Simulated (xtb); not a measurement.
**C2H7NSeSi (SMILES C=C[SiH](N)[SeH]) at GFN1-xTB**

Aim: the energy change on altering one bond length of C2H7NSeSi at GFN1-xTB, from 2 runs. 

The results are computed with xtb 6.7.1.

17 further runs of the same task are left out: 17 set aside as unsound or not needed.

### 1 The system as given

The species is C2H7NSeSi (12 atoms), meant as a singlet with charge 0. SMILES: `C=C[SiH](N)[SeH]`. Geometry: a GFN2-xTB relaxation, a rough one for these elements and not checked as a minimum. This is one conformer, not always the lowest.

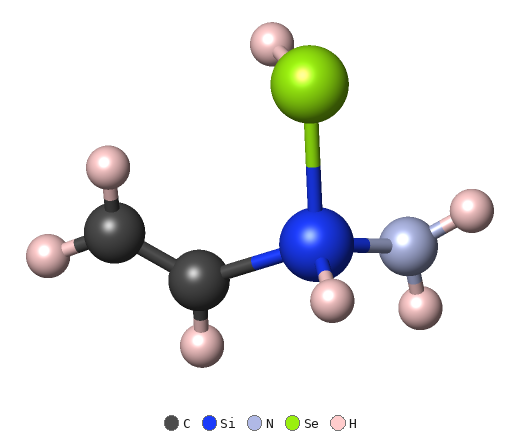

The structure, seen from a chosen angle (carbon dark grey, silicon blue, nitrogen light blue, selenium green, hydrogen pink).

### 2 Energy and gradient at GFN1-xTB

geom.xyz

```xyz
12

C     -2.05904000     0.21787000     0.18938000
C     -1.04514000    -0.61204000     0.01168000
Si     0.73845000    -0.24316000     0.48829000
N      1.71521000    -0.66665000    -0.86177000
Se     1.06453000     2.01662000     0.81454000
H     -3.07337000    -0.03151000    -0.08169000
H     -1.91567000     1.19687000     0.62128000
H     -1.23507000    -1.58588000    -0.42029000
H      1.08969000    -0.81236000     1.79472000
H      1.66893000    -1.59699000    -1.24215000
H      2.65229000    -0.30293000    -0.92724000
H      0.39920000     2.42016000    -0.38675000
```

Command:

```console
$ xtb --gfn 1 --chrg 0 --grad --json -- geom.xyz > run.log 2> xtb.err
```

Log:

```text
* xtb version 6.7.1
[...]
          :  # basis functions                  46          :
[...]
          :  # electrons                        30          :
[...]
          :  Hamiltonian                  GFN1-xTB          :
[...]
          :  net charge                          0          :
          :  unpaired electrons                  0          :
[...]
   *** convergence criteria satisfied after 10 iterations ***
[...]
         ::                     SUMMARY                     ::
         :::::::::::::::::::::::::::::::::::::::::::::::::::::
         :: total energy             -16.443562170905 Eh    ::
         :: gradient norm              0.055914228321 Eh/a0 ::
         :: HOMO-LUMO gap              3.458484995786 eV    ::
         ::.................................................::
         :: SCC energy               -16.630696110000 Eh    ::
         :: -> electrostatic           0.019460591646 Eh    ::
         :: repulsion energy           0.192259715430 Eh    ::
         :: dispersion energy         -0.005125776336 Eh    ::
         :: halogen bond corr.         0.000000000000 Eh    ::
         :: add. restraining           0.000000000000 Eh    ::
         :: total charge              -0.000000000000 e     ::
         :::::::::::::::::::::::::::::::::::::::::::::::::::::
[...]
        15        2.0000           -0.3778989             -10.2832 (HOMO)
        16                         -0.2508019              -6.8247 (LUMO)
[...]
     #   Z sym  total        # sym  WBO       # sym  WBO       # sym  WBO
 ---------------------------------------------------------------------------
     1   6 C    3.997 --     2 C    1.922     6 H    0.977     7 H    0.975
                             3 Si   0.100
     2   6 C    3.956 --     1 C    1.922     3 Si   1.012     8 H    0.952
     3  14 Si   4.751 --     4 N    1.313     5 Se   1.241     2 C    1.012
                             9 H    0.924     1 C    0.100
     4   7 N    3.203 --     3 Si   1.313    10 H    0.918    11 H    0.912
     5  34 Se   2.293 --     3 Si   1.241    12 H    0.950
     6   1 H    1.009 --     1 C    0.977
     7   1 H    1.019 --     1 C    0.975
     8   1 H    1.007 --     2 C    0.952
     9   1 H    0.993 --     3 Si   0.924
    10   1 H    0.958 --     4 N    0.918
    11   1 H    0.966 --     4 N    0.912
[...]
          | TOTAL ENERGY              -16.443562170905 Eh   |
          | GRADIENT NORM               0.055914228321 Eh/α |
          | HOMO-LUMO GAP               3.458484995786 eV   |
           -------------------------------------------------
[...]
```

Standard error:

```text
normal termination of xtb
```

It took 0.051 s on 1 thread of Intel Xeon Platinum 8259CL at 2.50GHz (Skylake/Cascade Lake), shared host.

### 3 The distorted shape at the same level

.CHRG

```
0
```

.UHF

```
0
```

coord

```
$coord
     -4.422236921365      0.205528503040      0.394990554569  c
     -2.506243603607     -1.362774105048      0.059186222223  c
      0.864253015015     -0.665691932196      0.959848590481  si
      2.710061904504     -1.465972048714     -1.591395061331  n
      1.480454909733      3.604673369711      1.576371738640  se
     -6.339042821356     -0.265731397919     -0.117257506033  h
     -4.151306886877      2.055570379049      1.211163267795  h
     -2.865159286457     -3.203064994253     -0.757118771831  h
      1.528000419028     -1.741324042333      3.428643491476  h
      2.622605379457     -3.224059851498     -2.310209084616  h
      5.012101703084     -0.572454734933     -1.752229651798  h
      0.223163427235      4.367253450043     -0.693737357611  h
$end
```

Command:

```console
$ xtb coord --gfn 1 --json --grad --parallel 1 > coord.out 2> xtb.err
```

Log:

```text
* xtb version 6.7.1
[...]
          :  # basis functions                  46          :
[...]
          :  # electrons                        30          :
[...]
          :  Hamiltonian                  GFN1-xTB          :
[...]
          :  net charge                          0          :
          :  unpaired electrons                  0          :
[...]
   *** convergence criteria satisfied after 10 iterations ***
[...]
         ::                     SUMMARY                     ::
         :::::::::::::::::::::::::::::::::::::::::::::::::::::
         :: total energy             -16.405092766412 Eh    ::
         :: gradient norm              0.145522352127 Eh/a0 ::
         :: HOMO-LUMO gap              3.422544097064 eV    ::
         ::.................................................::
         :: SCC energy               -16.574382450292 Eh    ::
         :: -> electrostatic           0.019000058047 Eh    ::
         :: repulsion energy           0.174442202553 Eh    ::
         :: dispersion energy         -0.005152518673 Eh    ::
         :: halogen bond corr.         0.000000000000 Eh    ::
         :: add. restraining           0.000000000000 Eh    ::
         :: total charge              -0.000000000000 e     ::
         :::::::::::::::::::::::::::::::::::::::::::::::::::::
[...]
        15        2.0000           -0.3765017             -10.2451 (HOMO)
        16                         -0.2507255              -6.8226 (LUMO)
[...]
     #   Z sym  total        # sym  WBO       # sym  WBO       # sym  WBO
 ---------------------------------------------------------------------------
     1   6 c    3.997 --     2 c    1.923     6 h    0.977     7 h    0.975
     2   6 c    3.957 --     1 c    1.923     3 si   1.009     8 h    0.952
     3  14 si   4.768 --     4 n    1.316     5 se   1.238     2 c    1.009
                             9 h    0.924
     4   7 n    3.186 --     3 si   1.316    10 h    0.919    11 h    0.895
     5  34 se   2.289 --     3 si   1.238    12 h    0.950
     6   1 h    1.009 --     1 c    0.977
     7   1 h    1.019 --     1 c    0.975
     8   1 h    1.007 --     2 c    0.952
     9   1 h    0.993 --     3 si   0.924
    10   1 h    0.960 --     4 n    0.919
    11   1 h    0.978 --     4 n    0.895
    12   1 h    1.002 --     5 se   0.950
[...]
          | TOTAL ENERGY              -16.405092766412 Eh   |
          | GRADIENT NORM               0.145522352127 Eh/α |
          | HOMO-LUMO GAP               3.422544097064 eV   |
           -------------------------------------------------
[...]
```

Standard error:

```text
normal termination of xtb
```

It took 0.059 s on 1 thread of Intel Xeon Platinum 8259CL at 2.50GHz (Skylake/Cascade Lake), shared host.

### 4 Summary of results

Level: GFN1-xTB.

```
                                                          quantity          value
                                         first shape: total energy   -16.44356 Eh
                                        first shape: dipole moment         2.36 D
                                          first shape: HOMO energy      -10.28 eV
                                          first shape: LUMO energy       -6.82 eV
                                        first shape: HOMO–LUMO gap        3.46 eV
                                    first shape: dispersion energy  -13.46 kJ/mol
                             first shape: largest force on an atom     2.118 eV/Å
                                     distorted shape: total energy   -16.40509 Eh
                                    distorted shape: dipole moment         2.39 D
                                      distorted shape: HOMO energy      -10.25 eV
                                      distorted shape: LUMO energy       -6.82 eV
                                    distorted shape: HOMO–LUMO gap        3.42 eV
                                distorted shape: dispersion energy  -13.53 kJ/mol
                         distorted shape: largest force on an atom     5.193 eV/Å
energy change with the N4–H11 bond stretched from 1.007 to 1.310 Å       1.047 eV
```

In words: With the N4–H11 bond stretched from 1.007 to 1.310 Å the energy rises by 1.05 eV (101 kJ/mol). The first shape isn't relaxed at this level, so the change isn't measured from a minimum. The largest force (first shape) is 2.12 eV/Å: the shape isn't a stationary point for this species at this level. Mulliken charges (first shape) run from -0.49 on N4 to +0.26 on Si3.
